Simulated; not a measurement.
GaN: geometry relaxation (part 1 of 2)

- system: GaN (F-43m, 2 atoms in the cell)
- method: DFT, PBE, PAW with the program's default frozen-core files, scalar-relativistic, no spin polarisation

The structure was built on a prototype by a generator; it need not be a known phase. It belongs to a series of runs on one base structure; here: bulk cell relaxed. Figures and captions count atoms from 1; the log counts them from 0 in places.

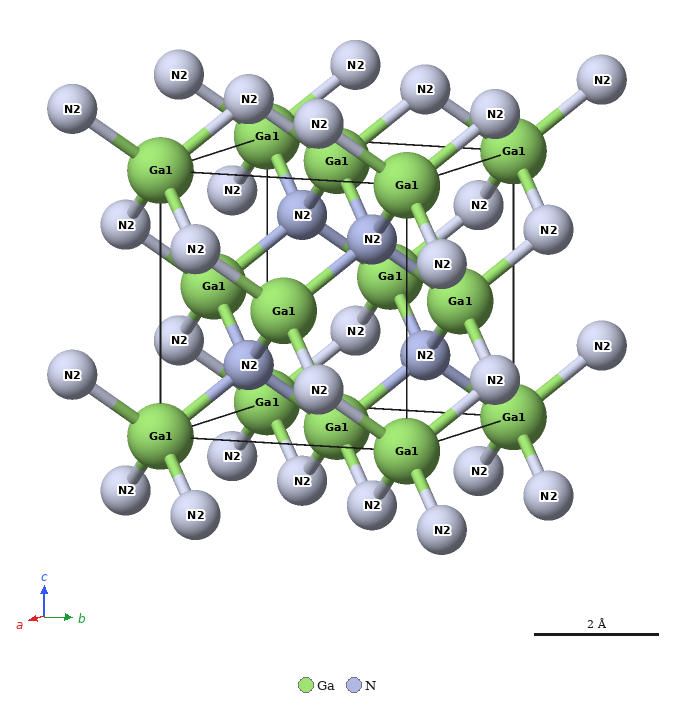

Fig. 1: The input geometry (ball-and-stick view of the cell 4 times as large as that of the calculation, set on its symmetry axes, seen slightly off an axis; neighbours outside the cell are drawn fainter; atoms are numbered from 1 in the order of the input). An atom can appear more than once, as a periodic image.

### Input
```yaml
crystal:
  lattice:
    - [0.0, 2.1670925389, 2.1670925389]
    - [2.1670925389, 0.0, 2.1670925389]
    - [2.1670925389, 2.1670925389, 0.0]
  atoms:
    - { symbol: Ga, position: [0.0, 0.0, 0.0] }
    - { symbol: "N", position: [0.25, 0.25, 0.25] }
kpoints:
  mp_grid: { grid: [13, 13, 13] }
scf:
  occupations: { method: fermi_dirac, width: 0.02 }
hamiltonian:
  xc: pbe
  pseudopotentials: { kind: paw }
output:
  forces: true
  stress: true
  write_density: true
  write_potential: true
  elf: true
  volumetric_format: npy
relax:
  f_tol: 0.005
  max_steps: 40
  cell: {}
```

Hardware: 2 threads of Intel Xeon (Granite Rapids), 32 GiB of memory available, shared host.

Command:
```bash
dft run input.yaml --threads 2 --pin off --max-ram 4096MiB --backend cpu --events-out ev --progress --plain --runs-dir out
```

### Log
```
Engine: dft, x86_64-unknown-linux-gnu
Pseudopotentials: kind: paw
Pseudopotential: Ga, paw, valence charge 13, recommended cutoff 420 eV (normal), Ga.paw
Pseudopotential: N, paw, valence charge 5, recommended cutoff 420 eV (normal), N.paw
Functional definition: PBE
  parameter kappa = 0.804
  parameter beta = 0.06672455060314922
  exchange = pbe_x(kappa = kappa, mu = beta*pi^2/3)
  correlation = pbe_c(beta = beta)
Crystal: 2 atoms, lattice volume = 20.355 Å³
Basis set: ecut = 420 eV, 411 PW (Γ), exchange–correlation on 48×48×48 points (8 copies of the dense FFT grid, shifted against one another)
Bands: 13, of which v1, the nominal top of the filled ones, is band 9 counted from 1 (8 counted from 0)
Symmetry: 24 space group operations
Space group: F-43m (ITA 216), of the structure as read, at distance tolerance 2.7e-5 Å
k-points: 84 of 2197 (time reversal used)
Non-local potential: Ga, projectors of the file, l = 0: 2, l = 1: 2, l = 2: 3, l = 3: 1
Non-local potential: N, projectors of the file, l = 0: 2, l = 1: 2, l = 2: 1
PAW form: soft (Blöchl's): semilocal exchange-correlation on the pseudo side does not see the compensation charge
PAW one-centre angular grid: Ga, 590 points (default); XC on 64 Gauss nodes
PAW one-centre angular grid: N, 110 points (default); XC on 64 Gauss nodes
Initial density: superposition of atomic densities (neutral atoms: chi_scale 0, normalization atom), corrected by the library's trained network
Initial wavefunctions: pseudopotential atomic-orbital guess
Functional: x = pbe(κ = 0.804, μ = 0.2195149727645171), c = pbe(β = 0.06672455060314922)
SCF iter   1: F=—  HF=-4167.610071 eV  |F-HF|=—  |Δ(HF+E_count)|=         —  Δρ=1.05e-3  dr2=1.27e-4  ethr=1.77e-3  ⟨swp⟩=5.2  Hψ=5995  notcnv=0
preconditioner: auto → none  [insulator: Δε(μ)=2.467 eV  Ē_g=19.709 eV  σ=0.020 eV  W_gap=1.00  n_scr=8 (ndim 8)  ℏωp=34.9 eV  f_vac=0.000  D(μ)=0.00/eV (n_scr^D=0)  ε∞_Penn≈4.1]
SCF iter   2: F=—  HF=-4167.610316 eV  |F-HF|=—  |Δ(HF+E_count)|=   2.45e-4  Δρ=4.57e-4  dr2=2.09e-5  ethr=7.06e-7  ⟨swp⟩=2.1  Hψ=2589  notcnv=0
SCF iter   3: F=—  HF=-4167.610367 eV  |F-HF|=—  |Δ(HF+E_count)|=   5.08e-5  Δρ=1.72e-4  dr2=3.48e-6  ethr=1.16e-7  ⟨swp⟩=2.0  Hψ=1806  notcnv=0
iter 4 did not close the SCF: its close was put off for the readings that it lacked (scf_convergence_deferred on its scf_iter line)
SCF iter   4: F=-4167.610375 eV  HF=-4167.610375 eV  |F-HF|=2.06e-7  |Δ(HF+E_count)|=   7.88e-6  Δρ=3.14e-5  dr2=9.55e-8  ethr=1.93e-8  ⟨swp⟩=2.0  Hψ=1848  notcnv=0
iter 5 did not close the SCF: its close was put off for the readings that it lacked (scf_convergence_deferred on its scf_iter line)
SCF iter   5: F=-4167.610375 eV  HF=-4167.610375 eV  |F-HF|=9.90e-9  |Δ(HF+E_count)|=   2.45e-7  Δρ=9.80e-6  dr2=7.51e-9  ethr=5.31e-10  ⟨swp⟩=2.0  Hψ=1822  notcnv=0
SCF iter   6: F=-4167.610375 eV  HF=-4167.610375 eV  |F-HF|=7.46e-11  |Δ(HF+E_count)|=   1.13e-8  Δρ=5.73e-7  dr2=1.57e-11  ethr=4.17e-11  ⟨swp⟩=4.3  Hψ=5515  notcnv=0
SCF 1 converged in 6 iterations: F = -4167.610375 eV  dr2 = 1.57e-11
  greatest PAW one-centre occupation: 0.995 electrons in one spin orbital (limit 2), on the Ga atom at site 0 (counted from 0), in its partial waves of l = 2
relax step   1: F+E_penalty+E_count = -4167.61037517 eV  Δ(F+E_penalty+E_count) = +0.000e0 eV  max|allowed force component| = 1.665e-16 eV/Å  Δτ_max = 0.0000 Å  P = +34.224 GPa  Ω = 20.355 Å³  (6 SCF iters, accepted)
Crystal: 2 atoms, lattice volume = 21.985 Å³
Initial density: handed on by an earlier stage of this run
Initial wavefunctions: those handed on with the density
iter 1 solved again at ethr=3.89e-4 eV; its pass at ethr=3.10e-3 eV (dr2=7.01e-2 eV) is discarded
SCF iter   1: F=—  HF=-4167.857205 eV  |F-HF|=—  |Δ(HF+E_count)|=         —  Δρ=1.70e-2  dr2=7.06e-2  ethr=3.89e-4  ⟨swp⟩=1.0  Hψ=7769  notcnv=0
preconditioner: auto → none  [insulator: Δε(μ)=1.861 eV  Ē_g=19.066 eV  σ=0.020 eV  W_gap=1.00  n_scr=8 (ndim 8)  ℏωp=33.6 eV  f_vac=0.006  D(μ)=0.00/eV (n_scr^D=0)  ε∞_Penn≈4.1]
SCF iter   2: F=—  HF=-4167.840734 eV  |F-HF|=—  |Δ(HF+E_count)|=   1.65e-2  Δρ=5.88e-3  dr2=9.48e-3  ethr=3.89e-4  ⟨swp⟩=2.1  Hψ=1540  notcnv=0
SCF iter   3: F=—  HF=-4167.838793 eV  |F-HF|=—  |Δ(HF+E_count)|=   1.94e-3  Δρ=7.47e-4  dr2=6.57e-5  ethr=5.27e-5  ⟨swp⟩=2.1  Hψ=1653  notcnv=0
SCF iter   4: F=—  HF=-4167.838837 eV  |F-HF|=—  |Δ(HF+E_count)|=   4.36e-5  Δρ=2.83e-4  dr2=1.06e-5  ethr=3.65e-7  ⟨swp⟩=2.1  Hψ=1798  notcnv=0
SCF iter   5: F=—  HF=-4167.838828 eV  |F-HF|=—  |Δ(HF+E_count)|=   9.52e-6  Δρ=4.57e-5  dr2=2.49e-7  ethr=5.90e-8  ⟨swp⟩=2.0  Hψ=1848  notcnv=0
SCF iter   6: F=-4167.838828 eV  HF=-4167.838828 eV  |F-HF|=1.17e-9  |Δ(HF+E_count)|=   1.12e-8  Δρ=7.45e-6  dr2=6.43e-9  ethr=1.11e-9  ⟨swp⟩=8.2  Hψ=6658  notcnv=0
SCF 2 converged in 6 iterations: F = -4167.838828 eV  dr2 = 6.43e-9
relax step   2: F+E_penalty+E_count = -4167.83882752 eV  Δ(F+E_penalty+E_count) = -2.285e-1 eV  max|allowed force component| = 9.252e-17 eV/Å  Δτ_max = 0.0000 Å  P = +13.049 GPa  Ω = 21.985 Å³  energy of the carried Pulay correction = -5.616e-3 eV  (6 SCF iters, dr2 threshold 2.00e-7 eV, accepted)
Crystal: 2 atoms, lattice volume = 23.126 Å³
Basis set: ecut = 420 eV, 459 PW (Γ), exchange–correlation on 48×48×48 points (8 copies of the dense FFT grid, shifted against one another)
iter 1 solved again at ethr=1.49e-4 eV; its pass at ethr=3.10e-3 eV (dr2=2.69e-2 eV) is discarded
SCF iter   1: F=—  HF=-4167.894672 eV  |F-HF|=—  |Δ(HF+E_count)|=         —  Δρ=1.02e-2  dr2=2.72e-2  ethr=1.49e-4  ⟨swp⟩=1.1  Hψ=8028  notcnv=0
preconditioner: auto → none  [insulator: Δε(μ)=1.577 eV  Ē_g=18.666 eV  σ=0.020 eV  W_gap=1.00  n_scr=8 (ndim 8)  ℏωp=32.8 eV  f_vac=0.005  D(μ)=0.00/eV (n_scr^D=0)  ε∞_Penn≈4.1]
SCF iter   2: F=—  HF=-4167.888408 eV  |F-HF|=—  |Δ(HF+E_count)|=   6.26e-3  Δρ=3.57e-3  dr2=3.75e-3  ethr=1.49e-4  ⟨swp⟩=2.1  Hψ=1543  notcnv=0
SCF iter   3: F=—  HF=-4167.887667 eV  |F-HF|=—  |Δ(HF+E_count)|=   7.41e-4  Δρ=5.98e-4  dr2=4.55e-5  ethr=2.08e-5  ⟨swp⟩=2.8  Hψ=2166  notcnv=0
SCF iter   4: F=—  HF=-4167.887658 eV  |F-HF|=—  |Δ(HF+E_count)|=   9.04e-6  Δρ=2.92e-4  dr2=1.12e-5  ethr=2.53e-7  ⟨swp⟩=2.1  Hψ=1906  notcnv=0
SCF iter   5: F=—  HF=-4167.887655 eV  |F-HF|=—  |Δ(HF+E_count)|=   3.49e-6  Δρ=1.03e-4  dr2=1.47e-6  ethr=6.22e-8  ⟨swp⟩=2.1  Hψ=1601  notcnv=0
SCF iter   6: F=-4167.887654 eV  HF=-4167.887654 eV  |F-HF|=1.41e-7  |Δ(HF+E_count)|=   3.88e-7  Δρ=2.04e-5  dr2=5.28e-8  ethr=1.11e-9  ⟨swp⟩=8.9  Hψ=8390  notcnv=0
SCF 3 converged in 6 iterations: F = -4167.887654 eV  dr2 = 5.28e-8
  Residual-converged pass: ⟨swp⟩=1.0  Hψ=1429  notcnv=0  max |occ|·‖R‖ = 7.0e-9 eV (tolerance 1.0e-8 eV)  dr2=5.28e-8  dr2_onsite=1.78e-7  max |Δocc| = 0.0e0
relax step   3: F+E_penalty+E_count = -4167.88765417 eV  Δ(F+E_penalty+E_count) = -4.883e-2 eV  max|allowed force component| = 6.823e-17 eV/Å  Δτ_max = 0.0000 Å  P = +2.141 GPa  Ω = 23.126 Å³  energy of the carried Pulay correction = -9.296e-3 eV  (6 SCF iters, dr2 threshold 2.00e-7 eV, accepted)
Crystal: 2 atoms, lattice volume = 23.364 Å³
iter 1 solved again at ethr=5.82e-6 eV; its pass at ethr=3.10e-3 eV (dr2=1.05e-3 eV) is discarded
SCF iter   1: F=—  HF=-4167.888878 eV  |F-HF|=—  |Δ(HF+E_count)|=         —  Δρ=1.98e-3  dr2=1.03e-3  ethr=5.82e-6  ⟨swp⟩=2.0  Hψ=7823  notcnv=0
preconditioner: auto → none  [insulator: Δε(μ)=1.568 eV  Ē_g=18.596 eV  σ=0.020 eV  W_gap=1.00  n_scr=8 (ndim 8)  ℏωp=32.6 eV  f_vac=0.002  D(μ)=0.00/eV (n_scr^D=0)  ε∞_Penn≈4.1]
SCF iter   2: F=—  HF=-4167.888647 eV  |F-HF|=—  |Δ(HF+E_count)|=   2.31e-4  Δρ=7.07e-4  dr2=1.51e-4  ethr=5.71e-6  ⟨swp⟩=2.0  Hψ=1610  notcnv=0
SCF iter   3: F=—  HF=-4167.888624 eV  |F-HF|=—  |Δ(HF+E_count)|=   2.30e-5  Δρ=1.52e-4  dr2=2.74e-6  ethr=8.38e-7  ⟨swp⟩=2.2  Hψ=1668  notcnv=0
SCF iter   4: F=—  HF=-4167.888622 eV  |F-HF|=—  |Δ(HF+E_count)|=   1.74e-6  Δρ=6.22e-5  dr2=4.30e-7  ethr=1.52e-8  ⟨swp⟩=2.6  Hψ=1944  notcnv=0
iter 5 did not close the SCF: its close was put off for the readings that it lacked (scf_convergence_deferred on its scf_iter line)
SCF iter   5: F=-4167.888622 eV  HF=-4167.888622 eV  |F-HF|=2.33e-9  |Δ(HF+E_count)|=   2.34e-7  Δρ=7.37e-6  dr2=1.23e-8  ethr=2.39e-9  ⟨swp⟩=2.5  Hψ=1936  notcnv=0
SCF iter   6: F=-4167.888622 eV  HF=-4167.888622 eV  |F-HF|=2.50e-10  |Δ(HF+E_count)|=   7.30e-9  Δρ=9.96e-7  dr2=1.52e-10  ethr=6.84e-11  ⟨swp⟩=5.6  Hψ=6382  notcnv=0
SCF 4 converged in 6 iterations: F = -4167.888622 eV  dr2 = 1.52e-10
relax step   4: F+E_penalty+E_count = -4167.88862234 eV  Δ(F+E_penalty+E_count) = -9.682e-4 eV  max|allowed force component| = 7.864e-17 eV/Å  Δτ_max = 0.0000 Å  P = +0.180 GPa  Ω = 23.364 Å³  energy of the carried Pulay correction = -1.004e-2 eV  (6 SCF iters, dr2 threshold 2.00e-7 eV, accepted)
Crystal: 2 atoms, lattice volume = 23.386 Å³
iter 1 solved again at ethr=4.86e-8 eV; its pass at ethr=3.10e-3 eV (dr2=8.75e-6 eV) is discarded
SCF iter   1: F=—  HF=-4167.888566 eV  |F-HF|=—  |Δ(HF+E_count)|=         —  Δρ=1.81e-4  dr2=8.65e-6  ethr=4.86e-8  ⟨swp⟩=2.0  Hψ=7386  notcnv=0
preconditioner: auto → none  [insulator: Δε(μ)=1.575 eV  Ē_g=18.592 eV  σ=0.020 eV  W_gap=1.00  n_scr=8 (ndim 8)  ℏωp=32.6 eV  f_vac=0.001  D(μ)=0.00/eV (n_scr^D=0)  ε∞_Penn≈4.1]
SCF iter   2: F=—  HF=-4167.888566 eV  |F-HF|=—  |Δ(HF+E_count)|=   4.72e-7  Δρ=6.52e-5  dr2=1.28e-6  ethr=4.81e-8  ⟨swp⟩=1.9  Hψ=1537  notcnv=0
iter 3 did not close the SCF: its close was put off for the readings that it lacked (scf_convergence_deferred on its scf_iter line)
SCF iter   3: F=-4167.888566 eV  HF=-4167.888566 eV  |F-HF|=3.94e-8  |Δ(HF+E_count)|=   2.11e-7  Δρ=1.38e-5  dr2=2.20e-8  ethr=7.09e-9  ⟨swp⟩=2.2  Hψ=1696  notcnv=0
iter 4 did not close the SCF: its close was put off for the readings that it lacked (scf_convergence_deferred on its scf_iter line)
SCF iter   4: F=-4167.888566 eV  HF=-4167.888566 eV  |F-HF|=9.71e-10  |Δ(HF+E_count)|=   1.26e-8  Δρ=5.84e-6  dr2=3.73e-9  ethr=1.22e-10  ⟨swp⟩=2.5  Hψ=1895  notcnv=0
iter 5 did not close the SCF: its close was put off for the readings that it lacked (scf_convergence_deferred on its scf_iter line)
SCF iter   5: F=-4167.888566 eV  HF=-4167.888566 eV  |F-HF|=2.36e-11  |Δ(HF+E_count)|=   1.89e-9  Δρ=7.63e-7  dr2=1.54e-10  ethr=2.07e-11  ⟨swp⟩=2.3  Hψ=1790  notcnv=0
SCF iter   6: F=-4167.888566 eV  HF=-4167.888566 eV  |F-HF|=1.82e-12  |Δ(HF+E_count)|=  5.64e-11  Δρ=1.25e-7  dr2=2.91e-12  ethr=1.00e-12  ⟨swp⟩=4.8  Hψ=5595  notcnv=0
SCF 5 converged in 6 iterations: F = -4167.888566 eV  dr2 = 2.91e-12
relax step   5: F+E_penalty+E_count = -4167.88856621 eV  Δ(F+E_penalty+E_count) = +5.613e-5 eV  max|allowed force component| = 1.018e-16 eV/Å  Δτ_max = 0.0000 Å  P = +0.003 GPa  Ω = 23.386 Å³  energy of the carried Pulay correction = -1.011e-2 eV  (6 SCF iters, accepted)
Initial wavefunctions: pseudopotential atomic-orbital guess (no wavefunctions were taken with the density)
iter 1 solved again at ethr=5.29e-7 eV; its pass at ethr=3.10e-3 eV (dr2=9.52e-5 eV) is discarded
SCF iter   1: F=—  HF=-4167.902433 eV  |F-HF|=—  |Δ(HF+E_count)|=         —  Δρ=2.10e-3  dr2=8.13e-5  ethr=5.29e-7  ⟨swp⟩=2.2  Hψ=8370  notcnv=0
preconditioner: auto → none  [insulator: Δε(μ)=1.583 eV  Ē_g=18.593 eV  σ=0.020 eV  W_gap=1.00  n_scr=8 (ndim 8)  ℏωp=32.6 eV  f_vac=0.001  D(μ)=0.00/eV (n_scr^D=0)  ε∞_Penn≈4.1]
SCF iter   2: F=—  HF=-4167.906343 eV  |F-HF|=—  |Δ(HF+E_count)|=   3.91e-3  Δρ=1.02e-3  dr2=1.26e-5  ethr=4.51e-7  ⟨swp⟩=2.0  Hψ=1335  notcnv=0
SCF iter   3: F=—  HF=-4167.907619 eV  |F-HF|=—  |Δ(HF+E_count)|=   1.28e-3  Δρ=1.61e-4  dr2=3.72e-7  ethr=6.98e-8  ⟨swp⟩=2.0  Hψ=1597  notcnv=0
SCF iter   4: F=—  HF=-4167.907650 eV  |F-HF|=—  |Δ(HF+E_count)|=   3.08e-5  Δρ=3.15e-5  dr2=1.12e-7  ethr=2.07e-9  ⟨swp⟩=2.0  Hψ=1848  notcnv=0
SCF iter   5: F=—  HF=-4167.907650 eV  |F-HF|=—  |Δ(HF+E_count)|=   1.05e-7  Δρ=4.33e-6  dr2=1.32e-9  ethr=6.20e-10  ⟨swp⟩=2.0  Hψ=1798  notcnv=0
SCF iter   6: F=—  HF=-4167.907650 eV  |F-HF|=—  |Δ(HF+E_count)|=   6.27e-9  Δρ=4.97e-7  dr2=2.87e-11  ethr=7.36e-12  ⟨swp⟩=2.0  Hψ=1781  notcnv=0
SCF iter   7: F=-4167.907650 eV  HF=-4167.907650 eV  |F-HF|=1.82e-12  |Δ(HF+E_count)|=  4.64e-11  Δρ=7.26e-8  dr2=5.40e-13  ethr=1.00e-12  ⟨swp⟩=5.0  Hψ=4412  notcnv=0
SCF 6 converged in 7 iterations: F = -4167.907650 eV  dr2 = 5.40e-13
relax step   6: F+E_penalty+E_count = -4167.90764964 eV  Δ(F+E_penalty+E_count) = -1.908e-2 eV  max|allowed force component| = 9.368e-17 eV/Å  Δτ_max = 0.0000 Å  P = +1.042 GPa  Ω = 23.386 Å³  stress off target by 1.04e0 GPa  SCF on the basis re-selected at this cell (its energy is not comparable with the rows above)  (7 SCF iters)
basis re-selected at this cell: Δ(F+E_penalty+E_count) = -1.908e-2 eV, ΔP = +1.039 GPa vs the last step (what re-selecting the basis moved, of the pressure what is left beyond the Pulay correction that the steps carried, after the strain that the cell walked since its last selection, with what the two solves' SCF thresholds leave and, on support functions, any second-order correction that the steps lacked; it is no measure of the basis error at this ecutwfc). This SCF's stress stands 1.04e0 GPa from its target on what of the cell is left free (relax.cell.stress_tol is 5.00e-2 GPa) and its largest allowed force component is 9.37e-17 eV/Å (relax.f_tol is 5.00e-3 eV/Å): not within both, so this SCF does not close the relaxation
Crystal: 2 atoms, lattice volume = 23.517 Å³
iter 1 solved again at ethr=1.63e-6 eV; its pass at ethr=3.10e-3 eV (dr2=2.94e-4 eV) is discarded
SCF iter   1: F=—  HF=-4167.907762 eV  |F-HF|=—  |Δ(HF+E_count)|=         —  Δρ=1.05e-3  dr2=2.91e-4  ethr=1.63e-6  ⟨swp⟩=1.9  Hψ=6248  notcnv=0
preconditioner: auto → none  [insulator: Δε(μ)=1.536 eV  Ē_g=18.548 eV  σ=0.020 eV  W_gap=1.00  n_scr=8 (ndim 8)  ℏωp=32.5 eV  f_vac=0.002  D(μ)=0.00/eV (n_scr^D=0)  ε∞_Penn≈4.1]
SCF iter   2: F=—  HF=-4167.907695 eV  |F-HF|=—  |Δ(HF+E_count)|=   6.66e-5  Δρ=3.67e-4  dr2=4.13e-5  ethr=1.62e-6  ⟨swp⟩=1.7  Hψ=1319  notcnv=0
SCF iter   3: F=—  HF=-4167.907689 eV  |F-HF|=—  |Δ(HF+E_count)|=   5.90e-6  Δρ=8.17e-5  dr2=8.21e-7  ethr=2.30e-7  ⟨swp⟩=2.4  Hψ=1532  notcnv=0
iter 4 did not close the SCF: its close was put off for the readings that it lacked (scf_convergence_deferred on its scf_iter line)
SCF iter   4: F=-4167.907689 eV  HF=-4167.907689 eV  |F-HF|=4.41e-8  |Δ(HF+E_count)|=   5.73e-7  Δρ=3.07e-5  dr2=1.12e-7  ethr=4.56e-9  ⟨swp⟩=2.0  Hψ=1770  notcnv=0
iter 5 did not close the SCF: its close was put off for the readings that it lacked (scf_convergence_deferred on its scf_iter line)
SCF iter   5: F=-4167.907689 eV  HF=-4167.907689 eV  |F-HF|=2.77e-10  |Δ(HF+E_count)|=   6.43e-8  Δρ=3.48e-6  dr2=1.93e-9  ethr=6.22e-10  ⟨swp⟩=2.8  Hψ=1868  notcnv=0
SCF iter   6: F=-4167.907689 eV  HF=-4167.907689 eV  |F-HF|=2.55e-11  |Δ(HF+E_count)|=   1.71e-9  Δρ=3.30e-7  dr2=1.41e-11  ethr=1.07e-11  ⟨swp⟩=4.0  Hψ=5463  notcnv=0
SCF 7 converged in 6 iterations: F = -4167.907689 eV  dr2 = 1.41e-11
relax step   7: F+E_penalty+E_count = -4167.90768895 eV  Δ(F+E_penalty+E_count) = -3.930e-5 eV  max|allowed force component| = 8.789e-17 eV/Å  Δτ_max = 0.0000 Å  P = +0.067 GPa  Ω = 23.517 Å³  energy of the carried Pulay correction = -4.101e-4 eV  (6 SCF iters, dr2 threshold 2.00e-7 eV, accepted)
Crystal: 2 atoms, lattice volume = 23.526 Å³
iter 1 solved again at ethr=7.66e-9 eV; its pass at ethr=3.10e-3 eV (dr2=1.38e-6 eV) is discarded
```

The run behind this (2 atoms in its input) took 12 s on 2 threads of Intel Xeon 6975P-C (Granite Rapids). The machine was shared, so the time is rough. The program was a development build.
